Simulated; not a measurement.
**A workflow on C5H10 (3-methyl-1-butene)**

Aim: energy and gradient (PBE/splines), then energy and gradient (PBE/cc-pVDZ), then energy and forces (PBE/6-31G*) of C5H10 (3-methyl-1-butene). 

The results are computed with an electronic-structure code.

## Step 1: Starting point

C5H10: 15 atoms, total charge 0, spin state singlet. As SMILES, `C=CC(C)C`. The coordinates come from a PBE0-D4/def2-TZVP relaxation.

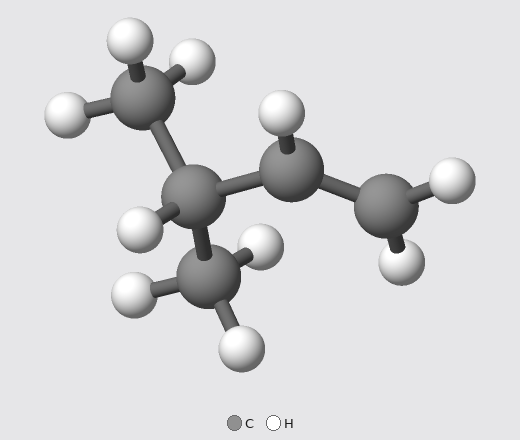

Viewed from a chosen angle; carbon grey, hydrogen white.

## Step 2: Energy and gradient at PBE/splines (spline vacuum 6 angstrom) (run 1)

Contents of molecule.yaml:

```yaml
basis:
  splines: {vacuum: 6}
crystal:
  periodic: [false, false, false]
  atoms:
    - {symbol: C, position_ang: [-1.650600, 0.611500, 1.131300]}
    - {symbol: C, position_ang: [-0.550400, -0.127700, 1.102700]}
    - {symbol: C, position_ang: [0.571800, -0.035700, 0.113600]}
    - {symbol: C, position_ang: [0.789600, -1.393500, -0.552500]}
    - {symbol: C, position_ang: [0.391400, 1.059600, -0.922200]}
    - {symbol: H, position_ang: [-2.409300, 0.455700, 1.889300]}
    - {symbol: H, position_ang: [-1.838800, 1.396700, 0.407500]}
    - {symbol: H, position_ang: [-0.426900, -0.902500, 1.858500]}
    - {symbol: H, position_ang: [1.480200, 0.189200, 0.691400]}
    - {symbol: H, position_ang: [0.944200, -2.181400, 0.188800]}
    - {symbol: H, position_ang: [1.663700, -1.370700, -1.208000]}
    - {symbol: H, position_ang: [-0.080500, -1.667700, -1.155400]}
    - {symbol: H, position_ang: [0.280400, 2.041400, -0.456600]}
    - {symbol: H, position_ang: [-0.494200, 0.875200, -1.537200]}
    - {symbol: H, position_ang: [1.255500, 1.099700, -1.589100]}
hamiltonian:
  xc: {name: PBE}
accuracy: medium
output:
  forces: true
```

Launch:

```console
$ dft run molecule.yaml --threads 1 --pin off --max-ram 2610MiB --events-out events.jsonl --progress --plain --runs-dir runs
```

Standard output:

```text
Error: memory limit exceeded: the `solve on splines` phase needs 4.08 GiB against a 2.32 GiB budget; largest carriers: lattices 3.04 GiB, atoms' tables 0.93 GiB, stability analysis 0.09 GiB, threads' scratch 0.02 GiB; a lower accuracy has fewer points, and so has a vacuum nearer to its least
raise --max-ram-frac (at most 1; over 0.88 where none was typed) and, where it was typed, --max-ram, as far as the host has headroom, free memory on the host or within its container's limit, run where the host or its container's limit has more memory, or run on fewer --threads, or lower what the refusal names above (a resume cannot: its deck is fixed)
```

It took 0.02 s on 1 thread of Intel Xeon Platinum 8259CL at 2.50GHz (Skylake/Cascade Lake), shared host.

The input was rejected.

## Step 3: Energy and gradient at PBE/cc-pVDZ (run 2)

Edit molecule.yaml of step 2 so:

```diff
@@ -1,3 +1 @@
-basis:
-  splines: {vacuum: 6}
 crystal:
@@ -20,6 +18,7 @@
     - {symbol: H, position_ang: [1.255500, 1.099700, -1.589100]}
+basis:
+  gaussian:
+    orbitals: cc-pVDZ
 hamiltonian:
   xc: {name: PBE}
-accuracy: medium
-output:
-  forces: true
+output: {forces: true, orbitals: {seedname: orbitals}}
```

Launch:

```console
$ dft run molecule.yaml --threads 1 --pin off --max-ram 2610MiB --events-out events.jsonl --progress --plain --runs-dir runs
```

Standard output (excerpt; [...] marks lines left out):

```text
Warning: RAYON_NUM_THREADS=1 ignored (pool sized by the plan → 1); use --threads N
Functional definition: PBE
  name "PBE"
[...]
1480 factors; their error is unknown
[...]
mean field -5340.17049819 eV, -196.2476461110 hartree, gradient 4.4e-5 eV, S^2 0.000000; 0 other end points of the search recorded, 0 dependent functions left out
[...]
reference -5340.17053022 eV, -196.2476472879 hartree; 20, 20 occupied and 100, 100 virtual orbitals, 1480 factors
Total energy: -5340.17053022 eV, -196.2476472879 hartree
Atom 0 at    -1.650600     0.611500     1.131300 Å, force    -0.482162     0.303303     0.028250 eV/Å
Atom 1 at    -0.550400    -0.127700     1.102700 Å, force     0.560219    -0.243281    -0.121774 eV/Å
Atom 2 at     0.571800    -0.035700     0.113600 Å, force    -0.167725    -0.024228    -0.129128 eV/Å
Atom 3 at     0.789600    -1.393500    -0.552500 Å, force     0.010095     0.182104     0.106141 eV/Å
[...]
Atom 5 at    -2.409300     0.455700     1.889300 Å, force    -0.420197    -0.073717     0.404526 eV/Å
Atom 6 at    -1.838800     1.396700     0.407500 Å, force    -0.114829     0.423853    -0.373937 eV/Å
Atom 7 at    -0.426900    -0.902500     1.858500 Å, force     0.082501    -0.413579     0.399422 eV/Å
Atom 8 at     1.480200     0.189200     0.691400 Å, force     0.458578     0.098357     0.287761 eV/Å
Atom 9 at     0.944200    -2.181400     0.188800 Å, force     0.082245    -0.419749     0.355683 eV/Å
Atom 10 at     1.663700    -1.370700    -1.208000 Å, force     0.439350    -0.011877    -0.333435 eV/Å
Atom 11 at    -0.080500    -1.667700    -1.155400 Å, force    -0.435111    -0.159051    -0.309602 eV/Å
Atom 12 at     0.280400     2.041400    -0.456600 Å, force    -0.057004     0.502584     0.211231 eV/Å
Atom 13 at    -0.494200     0.875200    -1.537200 Å, force    -0.441228    -0.073901    -0.321102 eV/Å
Atom 14 at     1.255500     1.099700    -1.589100 Å, force     0.423621     0.042178    -0.351469 eV/Å
Dipole moment:     0.086720    -0.024222    -0.026162 e Å
```

Run time: 5.4 s. Hardware: 1 thread of Intel Xeon Platinum 8259CL at 2.50GHz (Skylake/Cascade Lake), shared host; peak memory 0.19 GiB.

## Step 4: Energy and forces at PBE/6-31G(d) (Cartesian functions) (run 8)

Contents of job.yaml:

```yaml
crystal:
  periodic: [false, false, false]
  atoms:
    - symbol: C
      position_ang: [-1.650600, 0.611500, 1.131300]
    - symbol: C
      position_ang: [-0.550400, -0.127700, 1.102700]
    - symbol: C
      position_ang: [0.571800, -0.035700, 0.113600]
    - symbol: C
      position_ang: [0.789600, -1.393500, -0.552500]
    - symbol: C
      position_ang: [0.391400, 1.059600, -0.922200]
    - symbol: H
      position_ang: [-2.409300, 0.455700, 1.889300]
    - symbol: H
      position_ang: [-1.838800, 1.396700, 0.407500]
    - symbol: H
      position_ang: [-0.426900, -0.902500, 1.858500]
    - symbol: H
      position_ang: [1.480200, 0.189200, 0.691400]
    - symbol: H
      position_ang: [0.944200, -2.181400, 0.188800]
    - symbol: H
      position_ang: [1.663700, -1.370700, -1.208000]
    - symbol: H
      position_ang: [-0.080500, -1.667700, -1.155400]
    - symbol: H
      position_ang: [0.280400, 2.041400, -0.456600]
    - symbol: H
      position_ang: [-0.494200, 0.875200, -1.537200]
    - symbol: H
      position_ang: [1.255500, 1.099700, -1.589100]
basis:
  gaussian:
    orbitals: "6-31G*"
hamiltonian:
  xc: {name: PBE}
output:
  forces: true
  orbitals: {seedname: orbitals}
```

Launch:

```console
$ dft run job.yaml --threads 1 --pin off --max-ram 2610MiB --events-out events.jsonl --progress --plain --runs-dir runs
```

Standard output (excerpt; [...] marks lines left out):

```text
Warning: RAYON_NUM_THREADS=1 ignored (pool sized by the plan → 1); use --threads N
[... 2 set-up lines as earlier in the session ...]
[...]
1275 factors; their error is unknown
[...]
mean field -5339.95801100 eV, -196.2398373508 hartree, gradient 1.8e-5 eV, S^2 0.000000; 0 other end points of the search recorded, 0 dependent functions left out
[...]
reference -5339.95803443 eV, -196.2398382118 hartree; 20, 20 occupied and 75, 75 virtual orbitals, 1275 factors
Total energy: -5339.95803443 eV, -196.2398382118 hartree
Atom 0 at    -1.650600     0.611500     1.131300 Å, force    -0.517586     0.320741     0.030326 eV/Å
Atom 1 at    -0.550400    -0.127700     1.102700 Å, force     0.465464    -0.302906     0.003656 eV/Å
Atom 2 at     0.571800    -0.035700     0.113600 Å, force    -0.021343     0.008179     0.025703 eV/Å
Atom 3 at     0.789600    -1.393500    -0.552500 Å, force     0.022804    -0.018555    -0.005795 eV/Å
[...]
Atom 5 at    -2.409300     0.455700     1.889300 Å, force    -0.303219    -0.021199     0.256429 eV/Å
Atom 6 at    -1.838800     1.396700     0.407500 Å, force    -0.100977     0.284910    -0.230741 eV/Å
Atom 7 at    -0.426900    -0.902500     1.858500 Å, force     0.062965    -0.283004     0.267897 eV/Å
Atom 8 at     1.480200     0.189200     0.691400 Å, force     0.333452     0.073441     0.179863 eV/Å
Atom 9 at     0.944200    -2.181400     0.188800 Å, force     0.056148    -0.293873     0.241440 eV/Å
Atom 10 at     1.663700    -1.370700    -1.208000 Å, force     0.303015    -0.012272    -0.232523 eV/Å
Atom 11 at    -0.080500    -1.667700    -1.155400 Å, force    -0.285087    -0.108744    -0.204949 eV/Å
Atom 12 at     0.280400     2.041400    -0.456600 Å, force    -0.042144     0.345253     0.149324 eV/Å
Atom 13 at    -0.494200     0.875200    -1.537200 Å, force    -0.297861    -0.050146    -0.212044 eV/Å
Atom 14 at     1.255500     1.099700    -1.589100 Å, force     0.290244     0.031328    -0.244106 eV/Å
Dipole moment:     0.077542    -0.025790    -0.022851 e Å
```

Wall time 4.5 s (1 thread of Intel Xeon Platinum 8259CL at 2.50GHz (Skylake/Cascade Lake), shared host); peak memory 0.16 GiB.

## Step 5: Results

| quantity | value |
| --- | --- |
| run 2, PBE/cc-pVDZ: total energy | -196.24765 Eh |
| run 2, PBE/cc-pVDZ: dipole moment | 0.45 D |
| run 2, PBE/cc-pVDZ: HOMO energy | -6.07 eV |
| run 2, PBE/cc-pVDZ: LUMO energy | -0.33 eV |
| run 2, PBE/cc-pVDZ: HOMO–LUMO gap | 5.74 eV |
| run 2, PBE/cc-pVDZ: largest force on an atom | 0.623 eV/Å |
| run 8, PBE/6-31G*: total energy | -196.23984 Eh |
| run 8, PBE/6-31G*: dipole moment | 0.41 D |
| run 8, PBE/6-31G*: HOMO energy | -5.88 eV |
| run 8, PBE/6-31G*: LUMO energy | -0.06 eV |
| run 8, PBE/6-31G*: HOMO–LUMO gap | 5.82 eV |
| run 8, PBE/6-31G*: largest force on an atom | 0.610 eV/Å |
| run 1, PBE/splines | no result (refused) |

The largest force (run 2, PBE/cc-pVDZ) is 0.62 eV/Å: the shape isn't a stationary point for this species at this level. The largest force (run 8, PBE/6-31G*) is 0.61 eV/Å: the shape isn't a stationary point for this species at this level. 1 of the 3 runs gave no usable result.
